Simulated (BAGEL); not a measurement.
**C2H7Si (SMILES C[SiH]C) at UHF/3-21G (density fitting with qzvpp-jkfit)**

Aim: the energy change on altering one bond length of C2H7Si at UHF/3-21G (density fitting with qzvpp-jkfit), from 2 runs. 

The results are computed with BAGEL 1.2.2.

1 further run of the same task is left out (set aside as unsound or not needed).

## (1) The system as given

C2H7Si has 10 atoms, charge 0, and is taken as a doublet. As SMILES, `C[SiH]C`. The shape is that of a PBE0-D4/def2-TZVP optimisation.

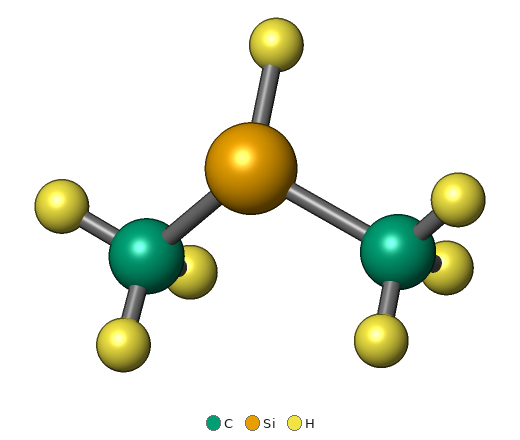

Viewed from a chosen angle; carbon teal, silicon amber, hydrogen yellow.

## (2) A single-point energy at UHF/3-21G (density fitting with qzvpp-jkfit)

calc.json reads:

```json
{ "bagel" : [

{
  "title" : "molecule",
  "basis" : "3-21g",
  "df_basis" : "qzvpp-jkfit",
  "angstrom" : true,
  "geometry" : [
    { "atom" : "C", "xyz" : [      -1.065300,       0.729000,      -0.876200 ] },
    { "atom" : "Si", "xyz" : [       0.579500,       0.676400,       0.026300 ] },
    { "atom" : "C", "xyz" : [       0.745000,      -0.863300,       1.086800 ] },
    { "atom" : "H", "xyz" : [      -1.173700,      -0.143700,      -1.529000 ] },
    { "atom" : "H", "xyz" : [      -1.145400,       1.625300,      -1.494500 ] },
    { "atom" : "H", "xyz" : [      -1.899100,       0.727900,      -0.170400 ] },
    { "atom" : "H", "xyz" : [       1.707100,       0.752000,      -0.952200 ] },
    { "atom" : "H", "xyz" : [      -0.043500,      -0.905000,       1.841800 ] },
    { "atom" : "H", "xyz" : [       1.708100,      -0.884600,       1.600600 ] },
    { "atom" : "H", "xyz" : [       0.670300,      -1.765000,       0.469600 ] }
  ]
},

{
  "title" : "uhf",
  "nopen" : 1
},

{
  "title" : "print",
  "file" : "orbitals.molden",
  "orbitals" : true
}

]}
```

Launch:

```console
$ BAGEL_NUM_THREADS=1 BAGEL calc.json > calc.out
```

The log of the run:

```text
* using 1 threads per process

  ===============================================================
  ===============================================================

  *** Geometry ***

  { "atom" : "C", "xyz" : [     -2.013125,      1.377610,     -1.655778 ] },
  { "atom" : "Si", "xyz" : [      1.095096,      1.278211,      0.049700 ] },
  { "atom" : "C", "xyz" : [      1.407846,     -1.631401,      2.053754 ] },
  { "atom" : "H", "xyz" : [     -2.217972,     -0.271554,     -2.889391 ] },
  { "atom" : "H", "xyz" : [     -2.164492,      3.071372,     -2.824196 ] },
  { "atom" : "H", "xyz" : [     -3.588779,      1.375532,     -0.322009 ] },
  { "atom" : "H", "xyz" : [      3.225951,      1.421074,     -1.799397 ] },
  { "atom" : "H", "xyz" : [     -0.082203,     -1.710202,      3.480498 ] },
  { "atom" : "H", "xyz" : [      3.227841,     -1.671652,      3.024696 ] },
  { "atom" : "H", "xyz" : [      1.266683,     -3.335367,      0.887415 ] },

  Number of auxiliary basis functions:      404

  Since a DF basis is specified, we compute 2- and 3-index integrals:
    o Being stored without compression. Storage requirement is 0.007 GB

  Number of basis functions:       45
  Number of electrons      :       33

    * METHOD: MOLECULE                             0.12

  *** Open-shell HF ***

  === Nuclear Repulsion ===
   105.4280848282

      * DIIS with orbital gradients will be used.

  === UHF iteration (3-21g) ===
      0       -366.68299927          0.03902405           0.04
      1       -366.74456102          0.01241388           0.04
      2       -366.75200028          0.00560755           0.04
      3       -366.75334977          0.00086078           0.04
      4       -366.75354370          0.00018706           0.04
      5       -366.75358270          0.00003420           0.04
      6       -366.75358981          0.00001233           0.04
      7       -366.75359150          0.00000516           0.04
      8       -366.75359188          0.00000129           0.04
      9       -366.75359191          0.00000040           0.04
     10       -366.75359191          0.00000019           0.04
     11       -366.75359191          0.00000007           0.04
     12       -366.75359191          0.00000003           0.04
     13       -366.75359191          0.00000002           0.04
     14       -366.75359191          0.00000001           0.04
    * SCF iteration converged.

    * S^2 (UHF) is 0.7529

    * Permanent dipole moment:
           (    0.197404,     0.098700,    -0.101928) a.u.

    * METHOD: UHF                                  0.65

    * METHOD: PRINT                                0.01

  ===============================================================
```

It took 0.91 s on 1 thread of Arm Neoverse V1, shared host.

## (3) The distorted shape at the same level

input.json reads:

```json
{ "bagel": [

{
  "title": "molecule",
  "basis": "3-21g",
  "df_basis": "qzvpp-jkfit",
  "angstrom": "true",
  "geometry": [
    { "atom": "C", "xyz": [      -1.546863,       0.739650,      -1.133107 ] },
    { "atom": "Si", "xyz": [       0.097937,       0.687050,      -0.230607 ] },
    { "atom": "C", "xyz": [       0.263437,      -0.852650,       0.829893 ] },
    { "atom": "H", "xyz": [      -1.655263,      -0.133050,      -1.785907 ] },
    { "atom": "H", "xyz": [      -1.626963,       1.635950,      -1.751407 ] },
    { "atom": "H", "xyz": [      -2.380663,       0.738550,      -0.427307 ] },
    { "atom": "H", "xyz": [       1.225537,       0.762650,      -1.209107 ] },
    { "atom": "H", "xyz": [      -0.525063,      -0.894350,       1.584893 ] },
    { "atom": "H", "xyz": [       1.708100,      -0.884600,       1.600600 ] },
    { "atom": "H", "xyz": [       0.188737,      -1.754350,       0.212693 ] }
  ]
},

{ "title": "uhf", "charge": 0, "nopen": 1 },

{ "title": "print", "file": "orbitals.molden", "orbitals": "true" }

]}
```

Launch:

```console
$ BAGEL_NUM_THREADS=1 BAGEL input.json > input.out
```

The log of the run:

```text
* using 1 threads per process

  ===============================================================
  ===============================================================

  *** Geometry ***

  { "atom" : "C", "xyz" : [     -2.923147,      1.397736,     -2.141262 ] },
  { "atom" : "Si", "xyz" : [      0.185074,      1.298336,     -0.435784 ] },
  { "atom" : "C", "xyz" : [      0.497824,     -1.611275,      1.568270 ] },
  { "atom" : "H", "xyz" : [     -3.127994,     -0.251428,     -3.374875 ] },
  { "atom" : "H", "xyz" : [     -3.074514,      3.091497,     -3.309680 ] },
  { "atom" : "H", "xyz" : [     -4.498801,      1.395657,     -0.807493 ] },
  { "atom" : "H", "xyz" : [      2.315929,      1.441200,     -2.284881 ] },
  { "atom" : "H", "xyz" : [     -0.992225,     -1.690077,      2.995014 ] },
  { "atom" : "H", "xyz" : [      3.227841,     -1.671652,      3.024696 ] },
  { "atom" : "H", "xyz" : [      0.356661,     -3.315241,      0.401932 ] },

  Number of auxiliary basis functions:      404

  Since a DF basis is specified, we compute 2- and 3-index integrals:
    o Being stored without compression. Storage requirement is 0.007 GB

  Number of basis functions:       45
  Number of electrons      :       33

    * METHOD: MOLECULE                             0.12

  *** Open-shell HF ***

  === Nuclear Repulsion ===
   103.7753946975

      * DIIS with orbital gradients will be used.

  === UHF iteration (3-21g) ===
      0       -366.59958948          0.03765426           0.04
      1       -366.65943256          0.01314079           0.04
      2       -366.66756035          0.00655270           0.04
      3       -366.66938156          0.00106747           0.04
      4       -366.66962196          0.00029015           0.04
      5       -366.66965124          0.00011684           0.04
      6       -366.66966980          0.00002579           0.04
      7       -366.66967362          0.00001246           0.04
      8       -366.66967540          0.00000391           0.04
      9       -366.66967586          0.00000161           0.04
     10       -366.66967609          0.00000124           0.04
     11       -366.66967629          0.00000123           0.04
     12       -366.66967638          0.00000123           0.04
     13       -366.66967645          0.00000124           0.04
     14       -366.66967649          0.00000125           0.04
     15       -366.66967647          0.00000124           0.04
     16       -366.66967639          0.00000125           0.04
     17       -366.66967732          0.00000119           0.04
     18       -366.66968137          0.00000131           0.04
     19       -366.66968121          0.00000118           0.04
     20       -366.66968259          0.00000133           0.04
     21       -366.66968361          0.00000091           0.04
     22       -366.66968717          0.00000286           0.04
     23       -366.66968744          0.00000188           0.04
     24       -366.66968838          0.00000199           0.04
     25       -366.66968886          0.00000136           0.04
     26       -366.66968879          0.00000156           0.04
     27       -366.66968885          0.00000012           0.04
     28       -366.66968887          0.00000014           0.04
     29       -366.66968889          0.00000008           0.04
     30       -366.66968889          0.00000001           0.04
    * SCF iteration converged.

    * S^2 (UHF) is 0.7581

    * Permanent dipole moment:
           (    0.403174,     0.069116,     0.027337) a.u.

    * METHOD: UHF                                  1.22

    * METHOD: PRINT                                0.01

  ===============================================================
```

Wall time 1.5 s (1 thread of Arm Neoverse V1, shared host).

## (4) What came out

At UHF/3-21G (density fitting with qzvpp-jkfit):

| quantity | value |
| --- | --- |
| first shape: total energy | -366.75359 Eh |
| first shape: dipole moment | 0.62 D |
| first shape: ⟨S²⟩ | 0.753 |
| distorted shape: total energy | -366.66969 Eh |
| distorted shape: dipole moment | 1.04 D |
| distorted shape: ⟨S²⟩ | 0.758 |
| energy change with the C3–H9 bond stretched from 1.092 to 1.638 Å | 2.283 eV |

**Reading.** With the C3–H9 bond stretched from 1.092 to 1.638 Å the energy rises by 2.28 eV (53 kcal/mol). The first shape isn't relaxed at this level, so the change isn't measured from a minimum.
